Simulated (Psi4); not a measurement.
# CH7NOSi (SMILES CO[SiH2]N), step by step

Aim: a geometry optimisation (singlet CH7NOSi, PBE0/def2-SVPD), then the energy (doublet CH7NOSi+, UPBE0/def2-SVPD), then a geometry optimisation (doublet CH7NOSi+, UPBE0/def2-SVPD), then the energy (doublet CH7NOSi−, UPBE0/def2-SVPD) of CH7NOSi. 

The results are computed with Psi4 1.11.

## (1) The molecule

CH7NOSi has 11 atoms, charge 0, and is taken as a singlet. As SMILES, `CO[SiH2]N`. Geometry: relaxed at PBE0-D4/def2-TZVP. This is one conformer, not always the lowest. The run starts from this shape.

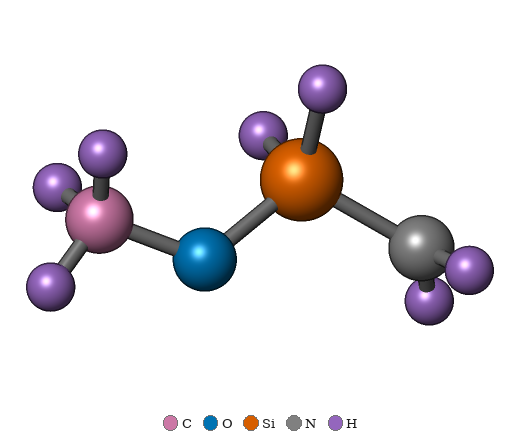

The structure, seen from a chosen angle (carbon pink, oxygen blue, silicon orange, nitrogen grey, hydrogen purple).

## (2) A geometry optimisation at PBE0/def2-SVPD (density fitting) (run 1)

The input, job.inp:

```
memory 1600 mb

molecule system {
  0 1
  C     -0.655300     1.711900     0.500200
  O     -0.610600     0.508700    -0.227100
  Si     0.533800    -0.642700     0.054300
  N      0.344700    -2.006900    -0.943700
  H      0.258400     2.302900     0.362300
  H     -1.501500     2.301200     0.142400
  H     -0.790700     1.531800     1.573800
  H      0.421900    -1.079900     1.472300
  H      1.874600    -0.055000    -0.212100
  H     -0.403400    -2.661100    -0.783300
  H      0.593600    -1.968000    -1.918400
  symmetry c1
}

set reference rks

E = opt("pbe0/def2-SVPD")
```

Launch:

```
$ psi4 job.inp job.out -n 1
```

job.out:

```text
Psi4 1.11 release

gradient() will perform analytic gradient computation.

   => Loading Basis Set <=

    Name: DEF2-SVPD
    Role: ORBITAL
    Keyword: BASIS

         ---------------------------------------------------------
                                   SCF
                              RKS Reference
                        1 Threads,   1525 MiB Core
         ---------------------------------------------------------

  ==> Geometry <==

    Molecular point group: c1
    Full point group: C1

    Geometry (in Angstrom), charge = 0, multiplicity = 1:

       Center              X                  Y                   Z               Mass
    ------------   -----------------  -----------------  -----------------  -----------------
         C           -0.688888244624     1.932974713164     0.612930745098    12.000000000000
         O           -0.644188244624     0.729774713164    -0.114369254902    15.994914619570
         SI           0.500211755376    -0.421625286836     0.167030745098    27.976926534650
[... 7 lines of this table left out ...]
         H            0.560011755376    -1.746925286836    -1.805669254902     1.007825032230

  Running in c1 symmetry.

  Rotational constants: A =      0.67060  B =      0.10398  C =      0.09620 [cm^-1]
  Rotational constants: A =  20104.01675  B =   3117.36821  C =   2884.00788 [MHz]
  Nuclear repulsion =  180.915586265184970

  Charge       = 0
  Multiplicity = 1
  Electrons    = 42
  Nalpha       = 21
  Nbeta        = 21

  ==> Algorithm <==

  SCF Algorithm Type is DF.
  DIIS enabled.
  MOM disabled.
  Fractional occupation disabled.
  Guess Type is SAD.
  Energy threshold   = 1.00e-08
  Density threshold  = 1.00e-08
  Integral threshold = 1.00e-12

  ==> Primary Basis <==

  Basis Set: DEF2-SVPD
    Blend: DEF2-SVPD
    Number of shells: 63
    Number of basis functions: 143
    Number of Cartesian functions: 151
    Spherical Harmonics?: true
    Max angular momentum: 2

  ==> DFT Potential <==

   => LibXC <=

    Version 7.1.2

   => Composite Functional: PBE0 <=

    PBE0 Hyb-GGA Exchange-Correlation Functional

    Deriv               =              1
    GGA                 =           TRUE
    Meta                =          FALSE

    Exchange Hybrid     =           TRUE
    MP2 Hybrid          =          FALSE

   => Exchange Functionals <=

    0.7500   Perdew, Burke & Ernzerhof

   => Exact (HF) Exchange <=

    0.2500               HF

   => Correlation Functionals <=

    1.0000   Perdew, Burke & Ernzerhof

   => LibXC Density Thresholds  <==

    XC_HYB_GGA_XC_PBEH:  1.00E-15

   => Molecular Quadrature <=

    Radial Scheme          =       TREUTLER
    Pruning Scheme         =           NONE
    Nuclear Scheme         =       TREUTLER

    Blocking Scheme        =         OCTREE
    BS radius alpha        =              1
    Pruning alpha          =              1
    Radial Points          =             75
    Spherical Points       =            302
    Total Points           =         238043
    Total Blocks           =           1820
    Max Points             =            256
    Max Functions          =            142
    Weights Tolerance      =       1.00E-15

   => Loading Basis Set <=

    Name: (DEF2-SVPD AUX)
    Role: JKFIT
    Keyword: DF_BASIS_SCF

  ==> Integral Setup <==

  DFHelper Memory: AOs need 0.079 GiB; user supplied 0.291 GiB.
  SCF_SUBTYPE=INCORE selected. In-core MEM_DF algorithm will be used.
  Using in-core AOs.

  ==> MemDFJK: Density-Fitted J/K Matrices <==

    J tasked:                   Yes
    K tasked:                   Yes
    wK tasked:                   No
    Memory [MiB]:               297
    Algorithm:                 Core
    Schwarz Cutoff:           1E-12
    Mask sparsity (%):       1.3986
    Fitting Condition:        1E-10

   => Auxiliary Basis Set <=

  Basis Set: (DEF2-SVPD AUX)
    Blend: DEF2-UNIVERSAL-JKFIT
    Number of shells: 155
    Number of basis functions: 483
    Number of Cartesian functions: 570
    Spherical Harmonics?: true
    Max angular momentum: 4

  Cached 100.0% of DFT collocation blocks in 0.827 [GiB].

  Minimum eigenvalue in the overlap matrix is 1.6279264934E-04.
  Reciprocal condition number of the overlap matrix is 1.7875546928E-05.
    Using symmetric orthogonalization.

  ==> Pre-Iterations <==

  SCF Guess: Superposition of Atomic Densities via on-the-fly atomic UHF (no occupation information).

   -------------------------
    Irrep   Nso     Nmo
   -------------------------
     A        143     143
   -------------------------
    Total     143     143
   -------------------------

  ==> Iterations <==

                           Total Energy        Delta E     RMS |[F,P]|

   @DF-RKS iter SAD:  -460.75799533575497   -4.60758e+02   0.00000e+00
   @DF-RKS iter   1:  -460.97233163861654   -2.14336e-01   6.14800e-03 ADIIS/DIIS
   @DF-RKS iter   2:  -460.58693783459165    3.85394e-01   8.80992e-03 ADIIS/DIIS
   @DF-RKS iter   3:  -461.30648672111778   -7.19549e-01   9.79854e-04 ADIIS/DIIS
   @DF-RKS iter   4:  -461.31268061986060   -6.19390e-03   4.76606e-04 ADIIS/DIIS
   @DF-RKS iter   5:  -461.31443657673270   -1.75596e-03   1.12563e-04 ADIIS/DIIS
   @DF-RKS iter   6:  -461.31454935324268   -1.12777e-04   2.90746e-05 DIIS
   @DF-RKS iter   7:  -461.31455752121838   -8.16798e-06   4.51659e-06 DIIS
   @DF-RKS iter   8:  -461.31455772892502   -2.07707e-07   1.02731e-06 DIIS
   @DF-RKS iter   9:  -461.31455774139363   -1.24686e-08   1.06182e-07 DIIS
   @DF-RKS iter  10:  -461.31455774152272   -1.29091e-10   1.98488e-08 DIIS
   @DF-RKS iter  11:  -461.31455774152664   -3.92220e-12   3.58098e-09 DIIS
  Energy and wave function converged.

[... 36 lines left out ...]
    Nuclear Repulsion Energy =            180.9155862651849702
[... 3 lines left out ...]
    Empirical Dispersion Energy =           0.0000000000000000
[... 17 lines left out ...]
 Dipole Y            :         -1.7708218            1.7989020            0.0280802
[... 124 lines left out ...]
	Measures of convergence in internal coordinates in au.
[... 144 lines left out ...]
                           Total Energy        Delta E     RMS |[F,P]|
[... 4 lines left out ...]
   @DF-RKS iter   3:  -461.31536793152605   -2.72566e-04   3.02848e-05 DIIS
[... 3 lines left out ...]
   @DF-RKS iter   7:  -461.31537578913083   -1.07735e-09   1.38382e-07 DIIS
[... 9 lines left out ...]
    Final Occupation by Irrep:
[... 11 lines left out ...]
    Two-Electron Energy =                 383.7730829206244039
[... 3 lines left out ...]
    Total Energy =                       -461.3153757893304601
[... 59 lines left out ...]
    Weights Tolerance      =       1.00E-15
[... 56 lines left out ...]
	  Convergence Criteria     1.00e-06 *    3.00e-04 *             o    1.20e-03 *             o
[... 98 lines left out ...]
   @DF-RKS iter   1:  -461.31541347933876   -3.02589e-03   2.01166e-05 DIIS
[... 3 lines left out ...]
   @DF-RKS iter   5:  -461.31541800574786   -6.15194e-09   4.39127e-07 DIIS
[... 3 lines left out ...]
  Energy and wave function converged.
[... 17 lines left out ...]
    One-Electron Energy =                -990.6941717630220410
[... 3 lines left out ...]
    VV10 Nonlocal Energy =                  0.0000000000000000
[... 17 lines left out ...]
 Dipole Z            :         -1.3993397            1.3215598           -0.0777799
[... 97 lines left out ...]
	   Step    Total Energy     Delta E     Max Force     RMS Force      Max Disp      RMS Disp
[... 93 lines left out ...]
   @DF-RKS iter   0:  -461.31554799450214   -4.61316e+02   4.80959e-05
[... 3 lines left out ...]
   @DF-RKS iter   4:  -461.31542365620737   -1.53087e-08   3.03934e-07 DIIS
[... 3 lines left out ...]
  Energy and wave function converged.
[... 17 lines left out ...]
    One-Electron Energy =                -990.6991126093098501
[... 3 lines left out ...]
    VV10 Nonlocal Energy =                  0.0000000000000000
[... 17 lines left out ...]
 Dipole Z            :         -1.3947589            1.3180055           -0.0767534
[... 97 lines left out ...]
	   Step    Total Energy     Delta E     Max Force     RMS Force      Max Disp      RMS Disp
[... 93 lines left out ...]
   @DF-RKS iter   0:  -461.31522474006738   -4.61315e+02   2.06705e-05
[... 3 lines left out ...]
   @DF-RKS iter   4:  -461.31542470156313   -1.09242e-08   1.78510e-07 DIIS
[... 3 lines left out ...]
  Energy and wave function converged.
[... 17 lines left out ...]
    One-Electron Energy =                -990.7173381419395355
[... 3 lines left out ...]
    VV10 Nonlocal Energy =                  0.0000000000000000
[... 17 lines left out ...]
 Dipole Z            :         -1.3943584            1.3174205           -0.0769378
[... 97 lines left out ...]
	   Step    Total Energy     Delta E     Max Force     RMS Force      Max Disp      RMS Disp
[... 93 lines left out ...]
   @DF-RKS iter   0:  -461.31497404299910   -4.61315e+02   3.29834e-05
[... 3 lines left out ...]
   @DF-RKS iter   4:  -461.31542581143941   -4.32061e-08   3.66588e-07 DIIS
[... 3 lines left out ...]
  Energy and wave function converged.
[... 17 lines left out ...]
    One-Electron Energy =                -990.7358447291242101
[... 3 lines left out ...]
    VV10 Nonlocal Energy =                  0.0000000000000000
[... 17 lines left out ...]
 Dipole Z            :         -1.3950928            1.3177707           -0.0773221
[... 97 lines left out ...]
	   Step    Total Energy     Delta E     Max Force     RMS Force      Max Disp      RMS Disp
[... 104 lines left out ...]
   @DF-RKS iter   0:  -461.31507879512657   -4.61315e+02   2.75515e-05
[... 3 lines left out ...]
   @DF-RKS iter   4:  -461.31542623486911   -3.14269e-08   2.91337e-07 DIIS
[... 3 lines left out ...]
  Energy and wave function converged.
[... 19 lines left out ...]
    Virtual:

      22A      0.018015    23A      0.031188    24A      0.052142
      25A      0.068909    26A      0.077349    27A      0.083995
      28A      0.096483    29A      0.098431    30A      0.105945
[... 37 lines of this table left out ...]
     142A      3.503407   143A      3.508133

    Final Occupation by Irrep:
              A
    DOCC [    21 ]
    NA   [    21 ]
    NB   [    21 ]

  @DF-RKS Final Energy:  -461.31542623573375

   => Energetics <=

    Nuclear Repulsion Energy =            179.2219319598420384
    One-Electron Energy =                -990.7370307411872545
    Two-Electron Energy =                 383.6374656015977394
    DFT Exchange-Correlation Energy =     -33.4377930559863117
    Empirical Dispersion Energy =           0.0000000000000000
    VV10 Nonlocal Energy =                  0.0000000000000000
    Total Energy =                       -461.3154262357337529

Computation Completed

Properties will be evaluated at   0.000000,   0.000000,   0.000000 [a0]

Properties computed using the SCF density matrix

 Multipole Moments:

 ------------------------------------------------------------------------------------
     Multipole            Electronic (a.u.)      Nuclear  (a.u.)        Total (a.u.)
 ------------------------------------------------------------------------------------

 L = 1.  Multiply by 2.5417464519 to convert [e a0] to [Debye]
 Dipole X            :         -0.2758483            0.2106832           -0.0651651
 Dipole Y            :         -1.8318937            1.7928547           -0.0390390
 Dipole Z            :         -1.3952043            1.3179681           -0.0772362
 Magnitude           :                                                    0.1083327

 ------------------------------------------------------------------------------------

	total time  =          6 seconds =       0.10 minutes

         ------------------------------------------------------------
                                   SCF GRAD
         ------------------------------------------------------------

  ==> Geometry <==

    Molecular point group: c1
    Full point group: C1

    Geometry (in Angstrom), charge = 0, multiplicity = 1:

       Center              X                  Y                   Z               Mass
    ------------   -----------------  -----------------  -----------------  -----------------
         C           -0.697416307837     1.951361913802     0.613398982208    12.000000000000
         O           -0.647967998731     0.746771857817    -0.102293249386    15.994914619570
         SI           0.511225417918    -0.433732980444     0.170721481867    27.976926534650
[... 7 lines of this table left out ...]
         H            0.567230286538    -1.768546594939    -1.825246773283     1.007825032230

  Nuclear repulsion =  179.221931959842038

   => Molecular Quadrature <=

    Radial Scheme          =       TREUTLER
    Pruning Scheme         =           NONE
    Nuclear Scheme         =       TREUTLER

    Blocking Scheme        =         OCTREE
    BS radius alpha        =              1
    Pruning alpha          =              1
    Radial Points          =             75
    Spherical Points       =            302
    Total Points           =         238145
    Total Blocks           =           1816
    Max Points             =            256
    Max Functions          =            142
    Weights Tolerance      =       1.00E-15

  -Total Gradient:
     Atom            X                  Y                   Z
    ------   -----------------  -----------------  -----------------
       1       -0.000028193681    -0.000115686973    -0.000088769736
       2        0.000039240407     0.000046391852     0.000050428688
       3       -0.000044028310    -0.000012959730    -0.000044215574
[... 7 lines of this table left out ...]
      11        0.000009823923    -0.000001367339    -0.000015151451

	total time  =          3 seconds =       0.05 minutes

    			-----------------------------------------

    			 OPTKING 3.0: for geometry optimizations

    			        with contributions from

    			-----------------------------------------

	                            ===> Fragment 1 <==

	 Z (Atomic Numbers)          Masses                          Geom
	       6.000000            12.000000         -1.31792582  3.68753959  1.15915608
	       8.000000            15.994915         -1.22448206  1.41119429 -0.19330623
	      14.000000            27.976927          0.96607603 -0.81963654  0.32261684
[... 7 lines of this table left out ...]
	       1.000000             1.007825          1.07190989 -3.34206870 -3.44921651

	 - Coordinate -           - BOHR/RAD -       - ANG/DEG -
	 R(1,2)           =         2.649459           1.402033
	 R(1,5)           =         2.087774           1.104803
	 R(1,6)           =         2.076986           1.099094
[... 34 lines of this table left out ...]
	 D(9,3,4,11)      =        -0.758465         -43.456857

	        --- Internal Coordinate Step in ANG or DEG, aJ/ANG or AJ/DEG ---
	-------------------------------------------------------------------------------
	           Coordinate      Previous         Force          Change          New
	           ----------      --------        ------          ------        ------
	               R(1,2)       1.40203        0.00062        0.00010       1.40213
	               R(1,5)       1.10480       -0.00022       -0.00004       1.10476
	               R(1,6)       1.09909       -0.00016       -0.00003       1.09906
[... 34 lines of this table left out ...]
	          D(9,3,4,11)     -43.45686       -0.00000        0.04272     -43.41414
	-------------------------------------------------------------------------------

	                                 ==> Convergence Check <==

	Measures of convergence in internal coordinates in au.

	Criteria marked as inactive (o), active & met (*), and active & unmet ( ).

	----------------------------------------------------------------------------------------------
	   Step    Total Energy     Delta E     Max Force     RMS Force      Max Disp      RMS Disp
	----------------------------------------------------------------------------------------------
	  Convergence Criteria     1.00e-06 *    3.00e-04 *             o    1.20e-03 *             o
	----------------------------------------------------------------------------------------------
	     7    -461.31542624   -4.23e-07 *    7.55e-05 *    1.91e-05 o    1.60e-03      5.70e-04 o  ~
	----------------------------------------------------------------------------------------------

Next Geometry in Ang
	Fragment 1 (Ang)

	    C  -0.6974156619   1.9515800939   0.6134971543
	    O  -0.6483877698   0.7467513414  -0.1020168204
	   Si   0.5109800356  -0.4336762435   0.1707193717
[... 7 lines of this table left out ...]
	    H   0.5673049475  -1.7686738734  -1.8253724071

    Final optimized geometry and variables:
    Molecular point group: c1
    Full point group: C1

    Geometry (in Angstrom), charge = 0, multiplicity = 1:

    C           -0.697416307837     1.951361913802     0.613398982208
    O           -0.647967998731     0.746771857817    -0.102293249386
    SI           0.511225417918    -0.433732980444     0.170721481867
[... 7 lines of this table left out ...]
    H            0.567230286538    -1.768546594939    -1.825246773283

    Psi4 run time: 0:01:02.00

[set-up sections that repeat, and orbital energies of the middle runs, are left out above]
```

The script printed:

```text
Optimizer: Optimization complete!
```

It took 63 s on 1 thread of Intel Xeon 6975P-C (Granite Rapids), shared host; peak memory 1.2 GiB.

Steps, from the record of the run:

| step | energy from the first frame kept (eV) | largest force (eV/Å) |
| --- | --- | --- |
| 0 | 0.0000 | 0.9060 |
| 1 | -0.0223 | 0.2567 |
| 2 | -0.0234 | 0.0685 |
| 3 | -0.0236 | 0.0174 |
| 4 | -0.0236 | 0.0110 |
| 5 | -0.0236 | 0.0099 |
| 6 | -0.0236 | 0.0076 |

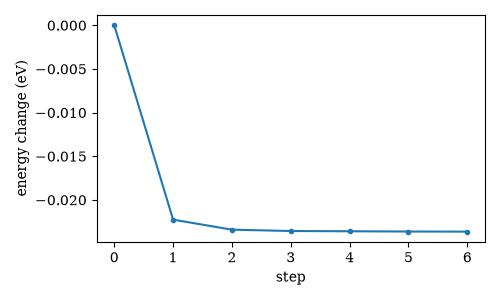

Energy along the run.

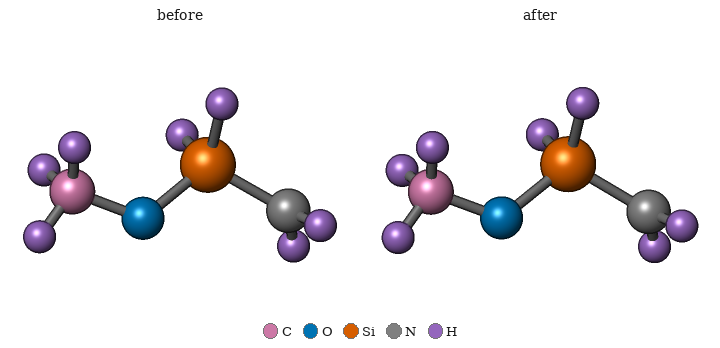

Before and after, at one scale.

After the run. Bond lengths: C1–O2 1.402 Å, O2–Si3 1.677 Å, Si3–N4 1.716 Å, C1–H5 1.105 Å, C1–H6 1.099 Å, C1–H7 1.105 Å, Si3–H8 1.493 Å, Si3–H9 1.493 Å, N4–H10 1.011 Å, N4–H11 1.011 Å. Some angles: C1–O2–Si3 123.1°, O2–Si3–N4 112.2°, O2–C1–H5 111.9°, O2–C1–H6 108.6°, O2–C1–H7 111.9°, O2–Si3–H8 108.1°, O2–Si3–H9 108.3°, N4–Si3–H8 108.6°, N4–Si3–H9 108.5°, Si3–N4–H10 121.4°.

## (3) The doublet cation: the energy at UPBE0/def2-SVPD (density fitting) (run 2)

The input, ch7nosi.xyz:

```xyz
11
CH7NOSi
C     -0.663828     1.730287     0.500668
O     -0.614380     0.525697    -0.215024
Si     0.544814    -0.654808     0.057991
N      0.334370    -2.017429    -0.963375
H      0.251934     2.331768     0.358581
H     -1.518069     2.319321     0.138289
H     -0.799493     1.560842     1.583992
H      0.427958    -1.101499     1.478266
H      1.888831    -0.063347    -0.213968
H     -0.399761    -2.691853    -0.796501
H      0.600819    -1.989621    -1.937978
```

The input, ch7nosi.py:

```python
import psi4

psi4.set_memory(1600000000)
psi4.set_num_threads(1)
psi4.core.set_output_file('output.dat', False)

with open('ch7nosi.xyz') as f:
    atoms = ''.join(f.readlines()[2:])
m = psi4.geometry('1 2\n' + atoms + 'symmetry c1')

psi4.set_options({
    'basis': 'def2-SVPD',
    'reference': 'uks',
})

energy_value, wavefunction = psi4.energy('pbe0', return_wfn=True)
print('E =', round(energy_value, 9))
```

Launch:

```
$ python ch7nosi.py
```

output.dat, cut to the lines that bear on the results:

```text
[...]
  Running in c1 symmetry.
[...]
  Nuclear repulsion =  179.221919395267918
[...]
  Multiplicity = 2
[...]
  Nalpha       = 21
  Nbeta        = 20
[...]
    Number of basis functions: 143
[...]
   @DF-UKS iter   1:  -460.63589621617740    6.75216e-02   5.66065e-03 ADIIS/DIIS
[...]
   @DF-UKS iter  16:  -460.95236901946356   -2.42142e-08   2.12744e-07 DIIS
[...]
   @S^2 Observed:                7.593982225E-01
[...]
  @DF-UKS Final Energy:  -460.95236901946356
   => Energetics <=
    Nuclear Repulsion Energy =            179.2219193952679177
    One-Electron Energy =                -980.8621506927472637
    Two-Electron Energy =                 373.8687284364467018
    DFT Exchange-Correlation Energy =     -33.1808661584309377
    Empirical Dispersion Energy =           0.0000000000000000
    VV10 Nonlocal Energy =                  0.0000000000000000
    Total Energy =                       -460.9523690194635606
[...]
```

On the terminal:

```text
E = -460.952369019
```

It took 28 s on 1 thread of Intel Xeon 6975P-C (Granite Rapids), shared host; peak memory 1.1 GiB.

(Continued in part 2 of 3.)
